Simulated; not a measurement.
# C5H12O (SMILES CCC(O)CC) at PBE/6-31G(d) (spherical functions)

Aim: the energy change on altering one bond length of C5H12O at PBE/6-31G* (spherical functions), from 2 runs. 

The results are computed with an electronic-structure code.

43 further runs of the same task are left out: 43 set aside as unsound or not needed. Runs told in other sessions of the task aren't counted.

**1. Starting point**

The species is C5H12O (18 atoms), meant as a singlet with charge 0. As SMILES, `CCC(O)CC`. Geometry: relaxed at PBE0-D4/def2-TZVP. This is one conformer, not always the lowest.

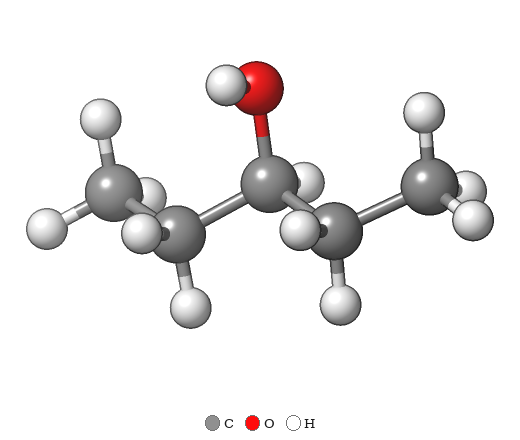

Viewed from a chosen angle; carbon grey, oxygen red, hydrogen white.

**2. A single-point energy at PBE/6-31G(d) (spherical functions)**

Contents of input.yaml:

```yaml
crystal:
  periodic: [false, false, false]
  atoms:
    - symbol: C
      position_ang: [-1.248890, 2.220420, 0.171770]
    - symbol: C
      position_ang: [-0.896230, 0.831010, 0.670570]
    - symbol: C
      position_ang: [0.052150, 0.081390, -0.252810]
    - symbol: O
      position_ang: [1.267810, 0.792200, -0.433460]
    - symbol: C
      position_ang: [0.307300, -1.342000, 0.219210]
    - symbol: C
      position_ang: [1.169840, -2.147090, -0.735510]
    - symbol: H
      position_ang: [-0.349600, 2.820400, 0.022470]
    - symbol: H
      position_ang: [-1.772970, 2.169380, -0.786670]
    - symbol: H
      position_ang: [-1.896770, 2.744200, 0.877920]
    - symbol: H
      position_ang: [-0.433970, 0.892690, 1.665330]
    - symbol: H
      position_ang: [-1.805630, 0.233590, 0.796870]
    - symbol: H
      position_ang: [-0.388620, 0.045860, -1.257010]
    - symbol: H
      position_ang: [1.700810, 0.853870, 0.423850]
    - symbol: H
      position_ang: [-0.657490, -1.839360, 0.366490]
    - symbol: H
      position_ang: [0.779800, -1.298490, 1.210110]
    - symbol: H
      position_ang: [0.678420, -2.257830, -1.706140]
    - symbol: H
      position_ang: [2.127200, -1.652050, -0.906990]
    - symbol: H
      position_ang: [1.366830, -3.148200, -0.346000]
basis:
  gaussian:
    orbitals: 6-31G_st_-spherical.json
accuracy: high
output: {orbitals: {seedname: orbitals}}
hamiltonian:
  xc: pbe
```

The basis set 6-31G* is read from a file made from the Basis Set Exchange's data (not shown).

On the command line:

```console
dft run input.yaml --threads 1 --pin off --max-ram 3480MiB --events-out events.jsonl --progress --plain --runs-dir runs
```

What it wrote:

```text
Warning: RAYON_NUM_THREADS=1 ignored (pool sized by the plan → 1); use --threads N
Functional definition: PBE
  name "PBE"
  parameter kappa = 0.804
  parameter beta = 0.06672455060314922
  exchange = pbe_x(kappa = kappa, mu = beta*pi^2/3)
  correlation = pbe_c(beta = beta)
2819 factors; integrals over basis functions are off by at most 8.8e-9 eV
mean field evaluation 1: about -7403.4416 eV, gradient 7.8e1 eV
mean field evaluation 2: about -7386.5253 eV, gradient 1.1e2 eV
mean field evaluation 4: about -7417.7340 eV, gradient 6.8e0 eV
mean field evaluation 8: about -7417.8048 eV, gradient 7.8e-2 eV
mean field evaluation 16: about -7417.8048 eV, gradient 3.3e-6 eV
mean field -7417.80482155 eV, -272.5992992232 hartree, gradient 2.0e-8 eV, S^2 0.000000; 0 other end points of the search recorded, 0 dependent functions left out
reference -7417.80482444 eV, -272.5992993293 hartree; 25, 25 occupied and 83, 83 virtual orbitals, 2819 factors
Total energy: -7417.80482444 eV, -272.5992993293 hartree
```

Wall time 12 s (1 thread of AMD EPYC 7R43 (Zen 3), shared host); peak memory 0.38 GiB.

**3. The distorted shape**

Contents of input.yaml:

```yaml
crystal:
  periodic: [false, false, false]
  atoms:
    - {symbol: C, position_ang: [-1.533384, 2.445290, 0.448764]}
    - {symbol: C, position_ang: [-1.180724, 1.055880, 0.947564]}
    - {symbol: C, position_ang: [0.052150, 0.081390, -0.252810]}
    - {symbol: O, position_ang: [1.267810, 0.792200, -0.433460]}
    - {symbol: C, position_ang: [0.307300, -1.342000, 0.219210]}
    - {symbol: C, position_ang: [1.169840, -2.147090, -0.735510]}
    - {symbol: H, position_ang: [-0.634094, 3.045270, 0.299464]}
    - {symbol: H, position_ang: [-2.057464, 2.394250, -0.509676]}
    - {symbol: H, position_ang: [-2.181264, 2.969070, 1.154914]}
    - {symbol: H, position_ang: [-0.718464, 1.117560, 1.942324]}
    - {symbol: H, position_ang: [-2.090124, 0.458460, 1.073864]}
    - {symbol: H, position_ang: [-0.388620, 0.045860, -1.257010]}
    - {symbol: H, position_ang: [1.700810, 0.853870, 0.423850]}
    - {symbol: H, position_ang: [-0.657490, -1.839360, 0.366490]}
    - {symbol: H, position_ang: [0.779800, -1.298490, 1.210110]}
    - {symbol: H, position_ang: [0.678420, -2.257830, -1.706140]}
    - {symbol: H, position_ang: [2.127200, -1.652050, -0.906990]}
    - {symbol: H, position_ang: [1.366830, -3.148200, -0.346000]}
basis:
  gaussian: {orbitals: 6-31G_st_-spherical.json}
output: {orbitals: {seedname: orbitals}}
hamiltonian: {xc: pbe}
accuracy: high
```

The basis set 6-31G* is read from a file made from the Basis Set Exchange's data (not shown).

On the command line:

```console
dft run input.yaml --threads 1 --pin off --max-ram 3480MiB --events-out events.jsonl --progress --plain --runs-dir runs
```

What it wrote:

```text
Warning: RAYON_NUM_THREADS=1 ignored (pool sized by the plan → 1); use --threads N
Functional definition: PBE
  name "PBE"
  parameter kappa = 0.804
  parameter beta = 0.06672455060314922
  exchange = pbe_x(kappa = kappa, mu = beta*pi^2/3)
  correlation = pbe_c(beta = beta)
2814 factors; integrals over basis functions are off by at most 8.2e-9 eV
mean field evaluation 1: about -7402.7939 eV, gradient 7.7e1 eV
mean field evaluation 2: about -7387.3767 eV, gradient 1.1e2 eV
mean field evaluation 4: about -7416.5619 eV, gradient 6.8e0 eV
mean field evaluation 8: about -7416.6371 eV, gradient 4.9e-1 eV
mean field evaluation 16: about -7416.6377 eV, gradient 1.3e-4 eV
mean field -7416.63770021 eV, -272.5564083053 hartree, gradient 4.4e-8 eV, S^2 0.000000; 0 other end points of the search recorded, 0 dependent functions left out
reference -7416.63770317 eV, -272.5564084140 hartree; 25, 25 occupied and 83, 83 virtual orbitals, 2814 factors
Total energy: -7416.63770317 eV, -272.5564084140 hartree
```

Run time: 12 s. Hardware: 1 thread of AMD EPYC 7R43 (Zen 3), shared host; peak memory 0.38 GiB.

**4. What came out**

Level: PBE/6-31G* (spherical functions).

| quantity | value |
| --- | --- |
| first shape: total energy | -272.59930 Eh |
| first shape: HOMO energy | -5.66 eV |
| first shape: LUMO energy | 1.35 eV |
| first shape: HOMO–LUMO gap | 7.01 eV |
| distorted shape: total energy | -272.55641 Eh |
| distorted shape: HOMO energy | -5.35 eV |
| distorted shape: LUMO energy | 0.94 eV |
| distorted shape: HOMO–LUMO gap | 6.29 eV |
| energy change with the C2–C3 bond stretched from 1.521 to 1.978 Å | 1.167 eV |

What this shows: With the C2–C3 bond stretched from 1.521 to 1.978 Å the energy rises by 1.17 eV (27 kcal/mol). The first shape isn't relaxed at this level, so the change isn't measured from a minimum.
